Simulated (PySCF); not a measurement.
C$_{5}$H$_{9}$NOS (SMILES C=CC(=S)N(C)OC)

```yaml
atoms:
  - { symbol: C, position_ang: [2.4144, -0.9624, -0.7331] }
  - { symbol: C, position_ang: [1.2266, -0.4359, -0.4320] }
  - { symbol: C, position_ang: [0.9977, 0.4636, 0.6732] }
  - { symbol: S, position_ang: [2.1906, 0.9717, 1.6803] }
  - { symbol: N, position_ang: [-0.3574, 0.8743, 0.7969] }
  - { symbol: C, position_ang: [-0.9995, 0.4569, 2.0242] }
  - { symbol: O, position_ang: [-0.5242, 2.2435, 0.4863] }
  - { symbol: C, position_ang: [-0.1490, 3.2151, 1.4440] }
  - { symbol: H, position_ang: [2.5453, -1.6256, -1.5699] }
  - { symbol: H, position_ang: [3.2884, -0.7351, -0.1439] }
  - { symbol: H, position_ang: [0.3469, -0.6566, -1.0202] }
  - { symbol: H, position_ang: [-0.4677, 0.7871, 2.9265] }
  - { symbol: H, position_ang: [-2.0155, 0.8472, 2.0250] }
  - { symbol: H, position_ang: [-1.0344, -0.6316, 2.0162] }
  - { symbol: H, position_ang: [0.9164, 3.1654, 1.6897] }
  - { symbol: H, position_ang: [-0.3590, 4.1617, 0.9504] }
  - { symbol: H, position_ang: [-0.7439, 3.1403, 2.3590] }
```

Geometry: GFN2-xTB.

All numbers below come from PBE/pcSseg-1, SCF density, in a tetrahydrofuran solvent model, non-relativistic in PySCF.

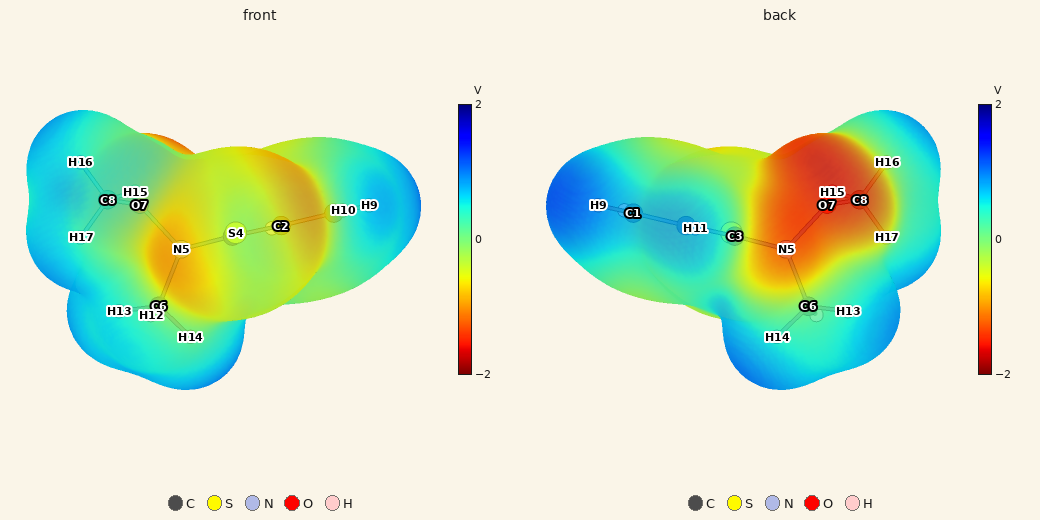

Figure 1. The molecular electrostatic potential painted on the density surface at 0.002 e/bohr³, seen from the front and from behind; the colour scale runs from red (negative) to blue (positive).

Q: Describe the electrostatic potential map.

A: The most negative region (about −1.6 V) lies over O7, the most positive (about +1.2 V) over H9. O7 is a likely acceptor of a hydrogen bond.

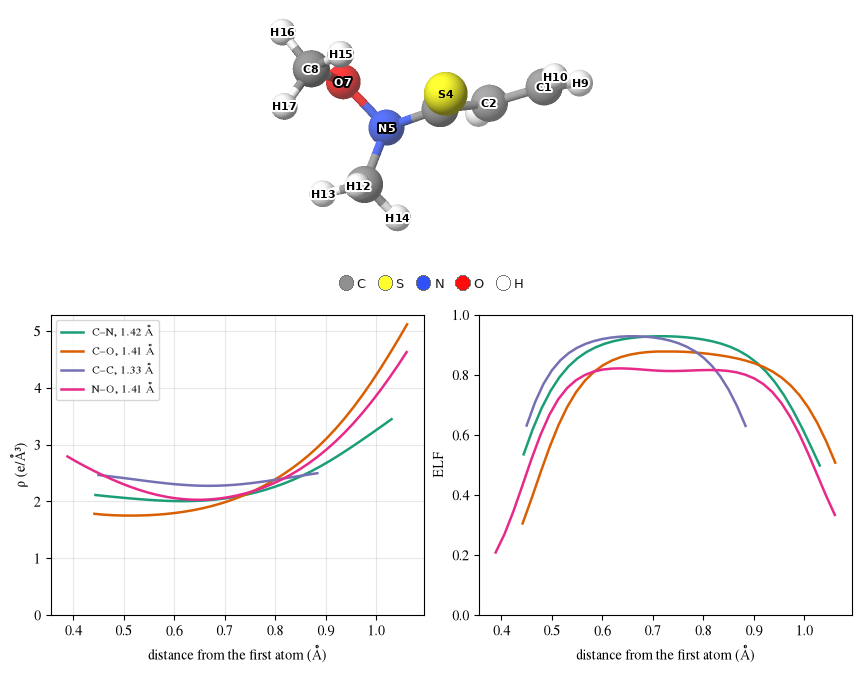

Figure 2. Total electron density and ELF along straight lines between neighbouring atoms. The curves leave out the atomic cores. The structure is drawn too.

Q: What can be read from the curves?

A: C–N (1.42 Å): ρ at the midpoint is about 2.1 e/Å³; the ELF peaks at about 0.95 between the atoms, as expected for a covalent bond.
C–O (1.41 Å): ρ is about 2 e/Å³ halfway, with its minimum of 1.8 e/Å³ about 0.5 Å from C; the ELF peaks at about 0.90 between the atoms, as expected for a shared but strongly polarised pair.
C–C (1.33 Å): the density is about 2.3 e/Å³ at the midpoint; the ELF peaks at about 0.95 between the atoms: a multiple bond.
N–O (1.41 Å): ρ is about 2.1 e/Å³ halfway; the ELF peaks at about 0.80 between the atoms; a shared electron pair.

Run time: the PBE/pcSseg-1 NMR shielding run behind this (17 atoms in its input) took 79 s on one thread of Intel Xeon Platinum 8259CL, with a peak memory of 0.81 GiB. The host was shared, so the time is rough.
